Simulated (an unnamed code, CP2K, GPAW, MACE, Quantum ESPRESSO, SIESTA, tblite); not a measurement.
# Generalised stacking fault on (110) of a KCl-RbCl solid solution (80 atoms) in tblite

Aim: run generalised stacking fault on (110) of a KCl-RbCl solid solution (80 atoms) in tblite and see how near its forces come to a plane-wave reference.

Calculated with tblite 0.8.0; the method is named at each step.

## (1) Set-up

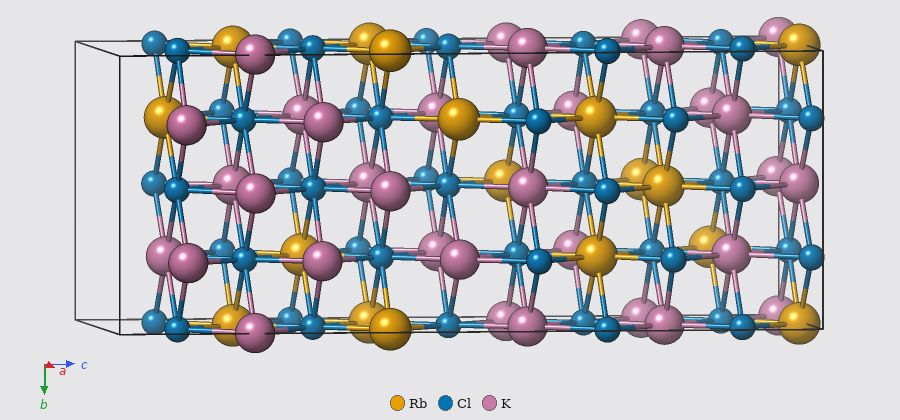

The cell as given, from the side, with the c axis across the page (rubidium orange, chlorine blue, potassium pink). Some periodic images of atoms are drawn too.

The cell holds 80 atoms: 13 Rb, 40 Cl and 27 K. Cell: a = 7.339 Å, b = 10.379 Å, c = 26.265 Å, α = 90.0°, β = 82.6°, γ = 90.0°. CsCl-type KCl lattice (a = 3.6697 Å, the value set for the mixture), cell with z along [110], 2 x 2 x 5 periods; the third cell vector is tilted by 0.917 of [001] and lengthened by 0.1 Å, so the cell holds one fault; displaced by a Gaussian of 0.01 Å; 13 of 40 K sites given to Rb at random (lattice constant by Vegard's rule between KCl and RbCl). Then every atom was moved at random, 0.02 Å r.m.s. a Cartesian component. The structure's axis is c.

The yardstick, on the same geometry:

| Property | Result |
| --- | --- |
| method | Kohn-Sham DFT, PBE, SSSP efficiency 1.3.0 pseudopotentials, plane waves (Quantum ESPRESSO 7.5); sssp-pbe-1.3.0-efficiency, cutoffs 45/360 Ry, Γ point |
| r.m.s. force component | 0.1126 eV/Å |
| longest force | 0.3886 eV/Å |
| pressure | 5.378 GPa |
| gap (highest filled to lowest empty level) | 5.531 eV |
| time | 7.2 min on 4 MPI ranks of Arm Neoverse V2, shared host |
| CPU time | 29 min |

## (2) GFN1-xTB

Method: GFN1-xTB tight binding, diagonalisation.

Contents of run.py:

```python
import numpy as np
from ase.io import read
from tblite.ase import TBLite

atoms = read("structure.xyz")
atoms.calc = TBLite(method="GFN1-xTB", electronic_temperature=580, accuracy=1.0, max_iterations=250, mixer_damping=0.1, verbosity=1)
energy = atoms.get_potential_energy()
forces = atoms.get_forces()
print(f"energy {energy:.6f} eV")
print("forces (eV/A)")
for i, (a, f) in enumerate(zip(atoms, forces)):
    print(f"{i:4d} {a.symbol:2s} {f[0]:10.5f} {f[1]:10.5f} {f[2]:10.5f}")
stress = -atoms.get_stress(voigt=False) * 160.21766
print("stress (GPa, compression positive)")
for row in stress:
    print(" ".join(f"{x:10.4f}" for x in row))
print("charges (e)")
print(np.array2string(atoms.get_charges(), precision=4, suppress_small=True, max_line_width=110, threshold=100000))
```

Contents of structure.xyz:

```xyz
80
Lattice="7.33940 0.00000 0.00000 0.00000 10.37948 0.00000 3.36387 0.00000 26.04870" Properties=species:S:1:pos:R:3 pbc="T T T"
Rb 7.32250 0.02543 25.91611
Cl 1.84301 10.36910 2.59341
K 3.67618 0.00270 25.96587
Cl 5.52785 10.36381 2.62597
K 7.31918 5.18860 25.90856
Cl 1.85726 5.19991 2.57934
K 3.67137 5.19275 25.90074
Cl 5.54156 5.16109 2.60200
K 7.34536 2.61822 2.55876
Cl 1.85132 2.56913 5.15452
Rb 3.67303 2.60297 2.57596
Cl 5.51974 2.59964 5.14514
K 7.33627 0.03052 5.17093
Cl 1.83114 10.37906 7.76720
Rb 3.66154 0.01837 5.16442
Cl 5.51134 10.35665 7.78544
K 7.34883 7.75866 2.61633
Cl 1.80887 7.77537 5.19125
K 3.67336 7.77672 2.60747
Cl 5.55561 7.80246 5.17510
K 7.36779 5.20707 5.18317
Cl 1.83557 5.17801 7.78101
K 3.65628 5.16244 5.16233
Cl 5.52199 5.19701 7.80706
K 7.31497 2.59767 7.78465
Cl 1.84020 2.59622 10.35566
K 3.64340 2.59383 7.82868
Cl 5.49852 2.60681 10.35957
Rb 7.30121 10.35799 10.33274
Cl 1.85739 0.06944 12.96444
Rb 3.61205 10.37844 10.38952
Cl 5.49713 0.00602 12.95923
K 7.34169 7.77485 7.73464
Cl 1.81436 7.79374 10.36582
Rb 3.66954 7.80319 7.77476
Cl 5.53467 7.79333 10.38379
K 7.32436 5.21486 10.33300
Cl 1.79569 5.20510 12.97824
K 3.65751 5.16275 10.34941
Cl 5.47933 5.16587 12.94073
Rb 7.32346 2.57619 12.94438
Cl 9.12612 2.56114 15.55785
K 3.68955 2.59871 12.95610
Cl 5.51324 2.59975 15.56592
K 7.35111 10.34004 15.55290
Cl 9.18016 10.36370 18.17861
K 3.71848 0.03103 15.57400
Cl 5.51529 10.37035 18.10463
K 7.37310 7.80392 12.97017
Cl 9.18468 7.78274 15.57764
K 3.68727 7.76530 12.98163
Cl 5.51430 7.77413 15.57009
K 7.32382 5.16317 15.58884
Cl 9.17831 5.20168 18.17053
Rb 3.65561 5.18683 15.55316
Cl 5.51036 5.19036 18.15568
[... 20 atom lines left out ...]
K 7.34904 7.77361 23.32765
Cl 9.17374 7.80900 25.96456
Rb 3.70907 7.77984 23.33338
Cl 5.51391 7.81077 25.93930
```

Run with:

```console
OMP_NUM_THREADS=1 python run.py > output.txt
```

Log:

```text
------------------------------------------------------------
  cycle        total energy    energy error   density error
------------------------------------------------------------
      1     -190.0548956025  -1.9001752E+02   6.0178928E-01
      2     -190.0587079724  -3.8123699E-03   5.4198421E-01
      3     -180.0536593317   1.0005049E+01   1.5773156E-01
      4     -188.6940530676  -8.6403937E+00   9.5523571E-02
      5     -188.7899002432  -9.5847176E-02   1.1746015E-01
      6     -190.1028655124  -1.3129653E+00   1.7222433E-02
      7     -190.2297173565  -1.2685184E-01   9.6574873E-03
      8     -190.2084031321   2.1314224E-02   9.5351194E-03
      9     -190.2445191155  -3.6115983E-02   3.1968039E-03
     10     -190.2458704361  -1.3513206E-03   2.0552942E-03
     11     -190.2459123861  -4.1949937E-05   3.2832860E-04
     12     -190.2459089212   3.4649105E-06   2.3093663E-04
     13     -190.2459177878  -8.8666287E-06   5.7550423E-05
     14     -190.2459186995  -9.1165649E-07   1.7812486E-05
------------------------------------------------------------
energy -5176.855133 eV
forces (eV/A)
   0 Rb    0.14579   -0.45756    0.03336
   1 Cl   -0.17753   -0.04927   -0.14394
   2 K    -0.13750    0.12504    0.28992
   3 Cl    0.23827   -0.02346   -0.14855
   4 K     0.05448    0.16290    0.02003
   5 Cl   -0.04635    0.06650   -0.08500
   6 K    -0.06461   -0.15795    0.33666
   7 Cl    0.08101    0.11764   -0.10499
   8 K     0.03247   -0.05271   -0.07004
   9 Cl   -0.20296    0.11349    0.11222
  10 Rb    0.02003    0.71818   -0.43358
  11 Cl    0.15880    0.06379    0.14702
  12 K    -0.00979   -0.02607    0.04753
  13 Cl   -0.15211    0.07681   -0.05557
  14 Rb    0.04073   -0.06459    0.16440
  15 Cl    0.10456    0.11695   -0.08292
  16 K     0.02393    0.11245   -0.17721
  17 Cl   -0.06308   -0.04233   -0.08256
  18 K     0.05461   -0.20583   -0.23796
  19 Cl    0.04208   -0.09091   -0.05683
  20 K    -0.07775   -0.10289    0.01839
  21 Cl   -0.06408   -0.05904   -0.01952
  22 K     0.09658    0.08348    0.15372
  23 Cl    0.03516   -0.07007   -0.06404
[...]
72 K     0.10589    0.16198   -0.17296
  73 Cl    0.04785    0.01627   -0.01105
  74 K    -0.07061   -0.14443    0.10195
  75 Cl   -0.17425    0.05742   -0.04396
  76 K     0.12330    0.01930    0.02337
  77 Cl   -0.02904   -0.09201    0.09212
  78 Rb   -0.14434    0.63272    0.54375
  79 Cl   -0.04753   -0.09278    0.12999
stress (GPa, compression positive)
    2.0743    -0.0130     0.0698
   -0.0130     0.9679     0.1445
    0.0698     0.1445     0.2123
charges (e)
[ 0.7674 -0.6713  0.6437 -0.6685  0.648  -0.6923  0.6464 -0.6925  0.6412 -0.6822  0.7801 -0.6823  0.6387
 -0.6635  0.7716 -0.663   0.6378 -0.683   0.6535 -0.6829  0.6429 -0.6972  0.6585 -0.6968  0.6373 -0.6789
  0.6454 -0.6783  0.7618 -0.6815  0.7625 -0.6808  0.6398 -0.6772  0.7679 -0.6781  0.6511 -0.692   0.6508
 -0.6919  0.7576 -0.6826  0.6457 -0.6828  0.651  -0.6951  0.6352 -0.6947  0.6387 -0.6945  0.6458 -0.6946
  0.6504 -0.6596  0.7513 -0.6602  0.7473 -0.6845  0.6438 -0.6838  0.6476 -0.6888  0.64   -0.6883  0.7474
 -0.6718  0.6472 -0.67    0.7582 -0.6802  0.7521 -0.6799  0.6433 -0.6863  0.6384 -0.6826  0.6423 -0.6854
  0.7548 -0.6846]
```

Banners, paths, timers and routine set-up lines are dropped from the logs unmarked, and long logs keep their key lines alone; longer cuts are marked.

Against the reference:

```yaml
r_m_s_force_component: 0.1996 eV/Å
r_m_s_difference_of_force_components: 177.5 meV/Å
longest_difference_of_force_vectors: 1060 meV/Å
force_difference_over_r_m_s_force: 157.6 %
slope_of_forces_against_the_reference_s: 0.8284
correlation_of_force_components: 0.4673
pressure: 1.085 GPa
pressure_difference: -4.293 GPa
```

Length of the force difference by element (eV/Å):

| element | atoms | mean | most |
| --- | --- | --- | --- |
| Cl | 40 | 0.10 | 0.17 |
| K | 27 | 0.18 | 0.31 |
| Rb | 13 | 0.63 | 1.1 |

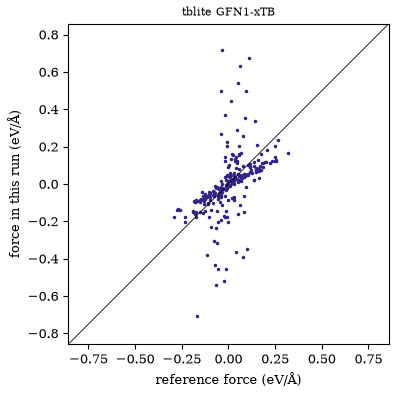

Force components against those of the reference; the line marks equality. Points beyond the frame are left out.

The surroundings of Cl26, picked at random, nearest first, numbered as they follow in the input and with coordinates relative to it.

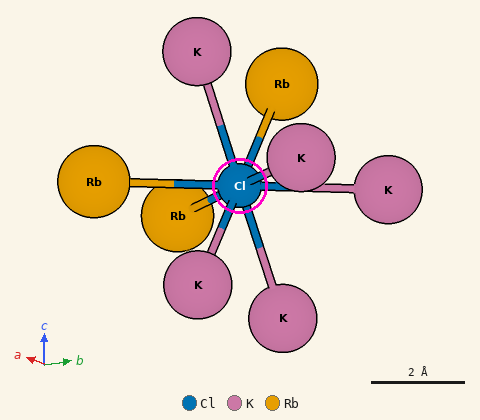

The atoms of the table, within 3.2 Å (arrows a, b, c point along x, y, z); some may hide others; the central atom is ringed.

| atom | x | y | z | distance (Å) | bonds | Mulliken charge (e) | Fx | Fy | Fz (eV/Å) |
| --- | --- | --- | --- | --- | --- | --- | --- | --- | --- |
| Cl26 | 0.00 | 0.00 | 0.00 | 0.00 | 8 | -0.68 | 0.021 | 0.122 | -0.040 |
| K27 | 1.80 | 0.00 | -2.53 | 3.10 | 8 | 0.65 | 0.041 | 0.206 | -0.156 |
| Rb31 | 1.77 | -2.60 | 0.03 | 3.14 | 8 | 0.76 | 0.207 | 0.370 | 0.496 |
| K39 | 1.82 | 2.57 | -0.01 | 3.14 | 8 | 0.65 | -0.005 | -0.062 | 0.259 |
| K25 | -1.86 | 0.00 | -2.57 | 3.18 | 8 | 0.64 | 0.009 | 0.093 | -0.204 |
| Rb41 | -1.86 | -0.02 | 2.59 | 3.19 | 8 | 0.76 | 0.137 | 0.499 | 0.446 |
| K43 | 1.85 | 0.00 | 2.60 | 3.19 | 8 | 0.65 | -0.146 | 0.002 | 0.027 |
| K37 | -1.86 | 2.62 | -0.02 | 3.21 | 8 | 0.65 | 0.016 | 0.143 | -0.014 |
| Rb29 | -1.88 | -2.62 | -0.02 | 3.22 | 8 | 0.76 | -0.152 | -0.392 | -0.351 |

Atoms are counted from 1 here, from 0 in the log.

Forces lie 158 % from the reference's.

The difference per atom is largest on Rb (0.63 eV/Å on average, against 0.18 on K).

## (3) IPEA1-xTB

Method: IPEA1-xTB tight binding, diagonalisation.

run.py: that of step 2 with these lines changed.

```diff
@@ -5,3 +5,3 @@
 atoms = read("structure.xyz")
-atoms.calc = TBLite(method="GFN1-xTB", electronic_temperature=580, accuracy=1.0, max_iterations=250, mixer_damping=0.1, verbosity=1)
+atoms.calc = TBLite(method="IPEA1-xTB", electronic_temperature=580, accuracy=1.0, max_iterations=250, mixer_damping=0.1, verbosity=1)
 energy = atoms.get_potential_energy()
```

structure.xyz is that of step 2.

Log:

```text
------------------------------------------------------------
  cycle        total energy    energy error   density error
------------------------------------------------------------
      1     -195.8308801185  -1.9579350E+02   6.1064672E-01
      2     -196.0929317485  -2.6205163E-01   5.4860516E-01
      3     -195.7404182298   3.5251352E-01   1.5060481E-01
      4     -196.0360924880  -2.9567426E-01   1.2669515E-01
      5     -196.5682248924  -5.3213240E-01   1.2162551E-02
      6     -196.5705796177  -2.3547253E-03   6.9348075E-03
[...]
12     -196.5712268062  -1.7976987E-06   3.7950150E-04
     13     -196.5712285323  -1.7260712E-06   9.9961961E-05
     14     -196.5712288193  -2.8702928E-07   1.8742581E-05
------------------------------------------------------------
energy -5348.975589 eV
forces (eV/A)
   0 Rb   -0.16404   -0.52278    0.20188
   1 Cl   -0.76174   -0.10473   -0.18568
   2 K     0.04808    0.11447    0.34911
   3 Cl    0.67351   -0.03437   -0.25164
   4 K    -0.14626   -0.04342    0.18039
   5 Cl   -0.38670    0.28806   -0.15971
[...]
77 Cl    0.02978   -0.30855    0.19461
  78 Rb    0.54260    0.62255    0.60015
  79 Cl   -0.03750   -0.20180    0.23950
stress (GPa, compression positive)
    4.5442    -0.0359    -0.5909
   -0.0359     1.1152     0.3270
   -0.5909     0.3270     0.8555
charges (e)
[ 0.7428 -0.4552  0.297  -0.4565  0.4354 -0.4591  0.3551 -0.4627  0.2807 -0.4543  0.769  -0.4542  0.2671
 -0.4547  0.7637 -0.4537  0.3326 -0.4559  0.4728 -0.4563  0.3146 -0.4586  0.4543 -0.4586  0.3246 -0.4579
  0.4218 -0.4576  0.6233 -0.4579  0.6719 -0.4565  0.2627 -0.4559  0.7264 -0.4603  0.3343 -0.4561  0.3976
 -0.4578  0.6632 -0.4535  0.3324 -0.4526  0.3998 -0.4597  0.3326 -0.4568  0.3462 -0.4514  0.393  -0.4529
  0.3411 -0.4539  0.6375 -0.456   0.6672 -0.4607  0.2856 -0.4564  0.4028 -0.4621  0.2988 -0.4574  0.6552
 -0.4638  0.2976 -0.4564  0.6542 -0.4621  0.5963 -0.4585  0.4348 -0.4558  0.3007 -0.4548  0.359  -0.458
  0.6349 -0.4582]
```

Numbers from this run, and their distance from the reference:

| Property | Result |
| --- | --- |
| r.m.s. force component | 0.2704 eV/Å |
| r.m.s. difference of force components | 245.7 meV/Å |
| longest difference of force vectors | 1133 meV/Å |
| force difference over r.m.s. force | 218.2 % |
| slope of forces against the reference's | 1.004 |
| correlation of force components | 0.4182 |
| pressure | 2.172 GPa |
| pressure difference | -3.206 GPa |

Against the first run (158 %), the force difference from the reference is 218 %.

## (4) Side by side

Differences are against the plane-wave reference, forces as r.m.s. over components; share is that over the reference's r.m.s. force, slope the least-squares factor from reference forces to these. Total energies of different programs have different zeros and aren't compared.

| run | Δ force, r.m.s. (meV/Å) | share (%) | slope | Δ pressure (GPa) | cores | CPU time | memory (GiB) |
| --- | --- | --- | --- | --- | --- | --- | --- |
| reference | - | - | - | - | 4 | 29 min | 5.0 |
| tblite GFN1-xTB | 178 | 158 | 0.828 | -4.29 | 1 | - | - |
| tblite IPEA1-xTB | 246 | 218 | 1.004 | -3.21 | 1 | - | - |

CPU time is summed over cores on a shared host, where runs went side by side, so it is rough. Memory under MPI is the largest rank's times the ranks.

## (5) What came out

* nearest in forces: tblite GFN1-xTB, 158 %

Tight binding differs by 158 % (tblite GFN1-xTB) to 218 % (tblite IPEA1-xTB); it is another model, with fitted parameters of its own, and the xTB methods hold dispersion. IPEA1-xTB was fitted to ionisation energies and electron affinities, not to forces or charges. Of the electronic-structure runs, tblite GFN1-xTB comes nearest, at 158 %, too far off to be of use; its pressure misses by -4.3 GPa. Periodic xTB results under one method name differ between programs and library versions. The reference's pressure holds the uncorrected Pulay stress of its 45 Ry basis, so small pressure differences, and their order, may be the reference's own error. The host structure and its lattice constant were typed by rule, without a check against the phase diagram. The reference's pressure of 5.4 GPa says that the cell would expand at this level of theory. The electronic-structure runs sample only Γ, in a cell whose shortest periodic width is 7 Å.

[Also dropped from logs without a mark: logging warnings of Python, and SIESTA's first energy breakdown and zero terms.]

[Logs are printed without paths, hosts, clocks, repeated set-up lines and the standing remarks that a program may print on its own settings, such as how far it seeks lower states.]

[Hosts, paths, dates, database ids (printed as entryN), source tags and the programs' standing remarks are cut or masked in the printed files.]
